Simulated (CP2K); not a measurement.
# PBE0/6-31G(d) (spherical functions) run of C2H3Cl2F (1,1-dichloro-1-fluoroethane)

Aim: the vertical ionisation energy of C2H3Cl2F (1,1-dichloro-1-fluoroethane) at PBE0/6-31G* (spherical functions), from 2 runs. 

The calculation is run with CP2K 2026.2.

## (1) Starting point

C2H3Cl2F has 8 atoms, charge 0, and is taken as a singlet. SMILES: `CC(F)(Cl)Cl`. The coordinates come from a PBE0-D4/def2-TZVP relaxation.

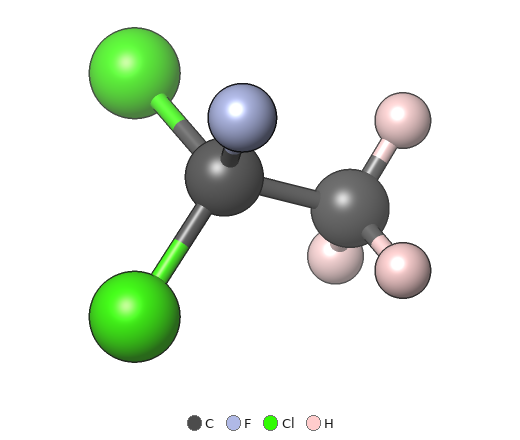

Viewed from a chosen angle; carbon dark grey, fluorine light blue, chlorine green, hydrogen pink.

## (2) A single-point energy at PBE0/6-31G(d) (spherical functions)

File molecule.xyz:

```xyz
8

C     -0.133500    -0.505900     0.646300
C      0.199400     0.391300    -0.511300
F      1.523600     0.643200    -0.537400
Cl    -0.232400    -0.372700    -2.055900
Cl    -0.641100     1.950200    -0.373000
H      0.163400    -0.011800     1.572000
H      0.414900    -1.442000     0.535900
H     -1.202100    -0.709300     0.667600
```

File gas.inp:

```
&GLOBAL
  PROJECT_NAME gas
  RUN_TYPE ENERGY
  PRINT_LEVEL MEDIUM
&END

&FORCE_EVAL
  METHOD QS
  &DFT
    BASIS_SET_FILE_NAME ./6_31gs.basis
    POTENTIAL_FILE_NAME POTENTIAL
    &QS
      METHOD GAPW
      EPS_DEFAULT 1.0E-10
    &END
    # plane-wave cutoff in Ry
    &MGRID
      CUTOFF 280
      REL_CUTOFF 50
      NGRIDS 4
    &END
    # cluster boundary conditions
    &POISSON
      PERIODIC NONE
      POISSON_SOLVER MULTIPOLE
    &END
    &SCF
      SCF_GUESS ATOMIC
      EPS_SCF 1.0E-07
      MAX_SCF 100
      ADDED_MOS 10
      &DIAGONALIZATION
        ALGORITHM STANDARD
      &END
      &MIXING
        METHOD DIRECT_P_MIXING
        ALPHA 0.4
      &END
    &END
    &XC
      &XC_FUNCTIONAL
        &HYB_GGA_XC_PBEH
        &END
      &END
      # exact exchange
      &HF
        FRACTION 0.25
        &SCREENING
          EPS_SCHWARZ 1.0E-10
        &END
        &MEMORY
          MAX_MEMORY 1050
        &END
      &END
    &END
    &PRINT
      &MOMENTS
        PERIODIC F
        REFERENCE COM
        MAX_MOMENT 1
      &END
      &MO ON
        ENERGIES T
        OCCUPATION_NUMBERS T
        NDIGITS 6
        &EACH
          QS_SCF 0
        &END
        ADD_LAST NUMERIC
      &END
      &LOWDIN ON
      &END
      &HIRSHFELD OFF
      &END
    &END
  &END
  # atoms, cell and kinds
  &SUBSYS
    # vacuum box
    &CELL
      ABC 9.7 10.4 10.6
      PERIODIC NONE
    &END
    &TOPOLOGY
      COORD_FILE_NAME molecule.xyz
      COORD_FILE_FORMAT XYZ
      &CENTER_COORDINATES
      &END
    &END
    &KIND C
      BASIS_SET 6-31Gs
      POTENTIAL ALL
      LEBEDEV_GRID 194
      RADIAL_GRID 100
    &END
    &KIND F
      BASIS_SET 6-31Gs
      POTENTIAL ALL
      LEBEDEV_GRID 194
      RADIAL_GRID 100
    &END
    &KIND Cl
      BASIS_SET 6-31Gs
      POTENTIAL ALL
      LEBEDEV_GRID 194
      RADIAL_GRID 100
    &END
    &KIND H
      BASIS_SET 6-31Gs
      POTENTIAL ALL
      LEBEDEV_GRID 194
      RADIAL_GRID 100
    &END
  &END
&END
```

Started as:

```bash
$ OMP_NUM_THREADS=1 cp2k.psmp -i gas.inp -o gas.out
```

Output:

```text
CP2K| version string:                                       CP2K version 2026.2
[...]
 GLOBAL| Method name                                                        CP2K
[...]
 GLOBAL| Run type                                                         ENERGY
[...]
 DFT| Spin restricted Kohn-Sham (RKS) calculation                            RKS
 DFT| Multiplicity                                                             1
[...]
 DFT| Charge                                                                   0
[...]
 FUNCTIONAL| HYB_GGA_XC_PBEH:
[...]
 QS| Method:                                                                GAPW
[...]
 QS| Density cutoff [a.u.]:                                                140.0
[...]
 QS| Relative density cutoff [a.u.]:                                        25.0
[...]
                             - Atoms:                                          8
[...]
                             - Spherical basis functions:                     84
[...]
 Number of electrons:                                                         58
[...]
     1 P_Mix/Diag. 0.40E+00    6.0     0.44328911     -1098.5176588897 -1.10E+03
[...]
    14 DIIS/Diag.  0.15E-06    1.4     0.00000005     -1097.7242455815 -3.18E-12
  *** SCF run converged in    14 steps ***
[...]
  Overlap energy of the core charge distribution:               0.00000280762942
  Self energy of the core charge distribution:               -564.70515759292732
  Core Hamiltonian energy:                                   -548.97204360245644
  Hartree energy:                                             137.46236499697406
  Exchange-correlation energy:                                -11.94721780028277
  Hartree-Fock Exchange energy:                               -19.15631463513924
[...]
                     Mulliken Population Analysis
 #  Atom  Element  Kind  Atomic population                           Net charge
       1     C        1          6.539840                             -0.539840
       2     C        1          5.885274                              0.114726
       3     F        2          9.271869                             -0.271869
       4     Cl       3         16.984123                              0.015877
       5     Cl       3         16.983964                              0.016036
       6     H        4          0.776704                              0.223296
       7     H        4          0.776980                              0.223020
       8     H        4          0.781246                              0.218754
 # Total charge                             58.000000                  0.000000
[...]
  Dipole moment [Debye]
    X= -0.3630586E+00 Y= -0.1256489E+01 Z=  0.1647279E+01  Total=      2.1033554
 ENERGY| Total FORCE_EVAL ( QS ) energy [hartree]          -1097.724245581511923
[...]
```

Wall time 24 s (1 thread of Arm Neoverse V1, shared host); peak memory 0.61 GiB.

## (3) The doublet cation at the same level

File run.inp:

```
&FORCE_EVAL
  METHOD QS
  &DFT
    BASIS_SET_FILE_NAME ./6_31gs.basis
    POTENTIAL_FILE_NAME POTENTIAL
    CHARGE 1
    MULTIPLICITY 2
    UKS T
    &QS
      METHOD GAPW
      EPS_DEFAULT 1.0E-10
    &END QS
    &MGRID
      CUTOFF 280
      REL_CUTOFF 50
      NGRIDS 4
    &END MGRID
    &POISSON
      PERIODIC NONE
      POISSON_SOLVER MULTIPOLE
    &END POISSON
    &SCF
      SCF_GUESS ATOMIC
      EPS_SCF 1.0E-06
      MAX_SCF 40
      &OT
        MINIMIZER DIIS
        PRECONDITIONER FULL_ALL
      &END OT
      &OUTER_SCF
        EPS_SCF 1.0E-06
        MAX_SCF 5
      &END OUTER_SCF
    &END SCF
    &XC
      &XC_FUNCTIONAL
        &HYB_GGA_XC_PBEH
        &END HYB_GGA_XC_PBEH
      &END XC_FUNCTIONAL
      &HF
        FRACTION 0.25
        &SCREENING
          EPS_SCHWARZ 1.0E-10
        &END SCREENING
        &MEMORY
          MAX_MEMORY 1050
        &END MEMORY
      &END HF
    &END XC
    &PRINT
      &MOMENTS
        PERIODIC F
        REFERENCE COM
        MAX_MOMENT 1
      &END MOMENTS
      &MO_CUBES
        NLUMO 5
        NHOMO -1
        WRITE_CUBE F
      &END MO_CUBES
      &LOWDIN ON
      &END LOWDIN
      &HIRSHFELD OFF
      &END HIRSHFELD
      &MO_MOLDEN ON
        NDIGITS 8
        NLUMO 5
      &END MO_MOLDEN
    &END PRINT
  &END DFT
  &SUBSYS
    &CELL
      ABC 9.7 10.4 10.6
      PERIODIC NONE
    &END CELL
    &COORD
      C      4.555750     4.440000     6.188250
      C      4.888650     5.337200     5.030650
      F      6.212850     5.589100     5.004550
      Cl     4.456850     4.573200     3.486050
      Cl     4.048150     6.896100     5.168950
      H      4.852650     4.934100     7.113950
      H      5.104150     3.503900     6.077850
      H      3.487150     4.236600     6.209550
    &END COORD
    &KIND C
      BASIS_SET 6-31Gs
      POTENTIAL ALL
      LEBEDEV_GRID 194
      RADIAL_GRID 100
    &END KIND
    &KIND F
      BASIS_SET 6-31Gs
      POTENTIAL ALL
      LEBEDEV_GRID 194
      RADIAL_GRID 100
    &END KIND
    &KIND Cl
      BASIS_SET 6-31Gs
      POTENTIAL ALL
      LEBEDEV_GRID 194
      RADIAL_GRID 100
    &END KIND
    &KIND H
      BASIS_SET 6-31Gs
      POTENTIAL ALL
      LEBEDEV_GRID 194
      RADIAL_GRID 100
    &END KIND
  &END SUBSYS
&END FORCE_EVAL

&GLOBAL
  PROJECT_NAME run
  RUN_TYPE ENERGY
  PRINT_LEVEL MEDIUM
&END GLOBAL
```

Started as:

```bash
$ OMP_NUM_THREADS=1 cp2k.psmp -i run.inp > run.out 2>&1
```

Output, cut to the lines that bear on the results:

```text
CP2K| version string:                                       CP2K version 2026.2
[...]
 GLOBAL| Method name                                                        CP2K
[...]
 GLOBAL| Run type                                                         ENERGY
[...]
 DFT| Spin unrestricted (spin-polarized) Kohn-Sham calculation               UKS
 DFT| Multiplicity                                                             2
[...]
 DFT| Charge                                                                   1
[...]
 FUNCTIONAL| HYB_GGA_XC_PBEH:
[...]
 QS| Method:                                                                GAPW
[...]
 QS| Density cutoff [a.u.]:                                                140.0
[...]
 QS| Relative density cutoff [a.u.]:                                        25.0
[...]
                             - Atoms:                                          8
[...]
                             - Spherical basis functions:                     84
[...]
 Number of electrons:                                                         29
[...]
     1 OT DIIS     0.15E+00    7.0     0.16888882     -1065.4159805470 -1.07E+03
[...]
    37 OT DIIS     0.15E+00    2.3     0.00000080     -1097.3126873401 -2.25E-09
  *** SCF run converged in    37 steps ***
[...]
  Overlap energy of the core charge distribution:               0.00000280762942
  Self energy of the core charge distribution:               -564.70515759292732
  Core Hamiltonian energy:                                   -549.33407614254156
  Hartree energy:                                             137.89327532635639
  Exchange-correlation energy:                                -11.66867227847028
  Hartree-Fock Exchange energy:                               -19.05757117129694
[...]
 WARNING : did not converge in ot_eigensolver
 number of iterations          299  exceeded maximum
 current gradient / target gradient   4.8867596219800674E-005  /    1.0000000000000001E-005
[...]
 WARNING : did not converge in ot_eigensolver
 number of iterations          299  exceeded maximum
 current gradient / target gradient   3.6384652319334673E-005  /    1.0000000000000001E-005
[...]
  Dipole moment [Debye]
    X= -0.1636237E+01 Y= -0.9872830E+00 Z=  0.9661657E+00  Total=      2.1413722
[...]
 HOMO - LUMO gap [eV] :    2.100937
 ENERGY| Total FORCE_EVAL ( QS ) energy [hartree]          -1097.312687340146113
[...]
```

Run time: 3.1 min. Hardware: 1 thread of Arm Neoverse V1, shared host; peak memory 0.75 GiB.

## (4) What came out

At PBE0/6-31G* (spherical functions):

```
                                          quantity           value
                    singlet C2H3Cl2F: total energy  -1097.72425 Eh
                   singlet C2H3Cl2F: dipole moment          2.10 D
                     singlet C2H3Cl2F: HOMO energy        -8.80 eV
                     singlet C2H3Cl2F: LUMO energy        -0.08 eV
                   singlet C2H3Cl2F: HOMO–LUMO gap         8.71 eV
                      doublet cation: total energy  -1097.31269 Eh
doublet cation: HOMO energy (highest over α and β)       -15.68 eV
 doublet cation: LUMO energy (lowest over α and β)       -13.58 eV
                              doublet cation: ⟨S²⟩           0.755
vertical ionisation energy (to the doublet cation)       11.199 eV
```

What this shows: Removing an electron at fixed nuclei costs 11.20 eV (1081 kJ/mol). The negative HOMO energy of the first species, 8.80 eV, lies 2.40 eV below that difference. Mulliken charges (doublet cation) run from -0.56 on C1 to +0.45 on Cl4.
